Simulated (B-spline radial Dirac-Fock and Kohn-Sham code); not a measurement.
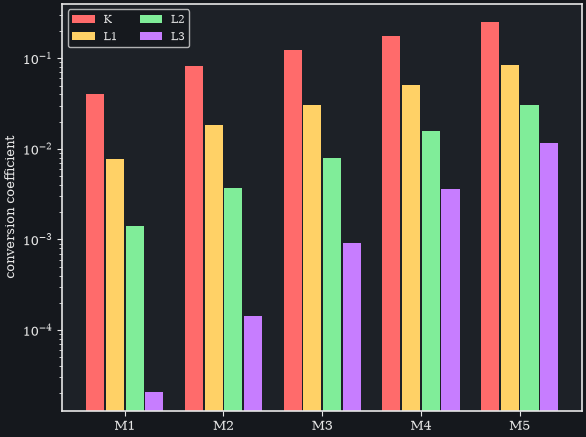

Internal conversion coefficients by shell for magnetic multipoles at a transition energy of 1350 keV (K and L shells). System: dubnium (Z = 105). The calculation used a Dirac–Hartree–Slater potential of the neutral atom, no hole, surface-current nucleus (a B-spline radial atomic code).

Question: What are the L1 : L2 : L3 ratios for M2?

Answer: 127 : 25.7 : 1.

Question: Which of the shells shown converts most for M2?

Answer: K, with α = 0.0832 out of 0.105 for those shown.

Question: How does the sum of the shells shown change with multipole order?

Answer: From 0.0493 for M1 to 0.375 for M5.
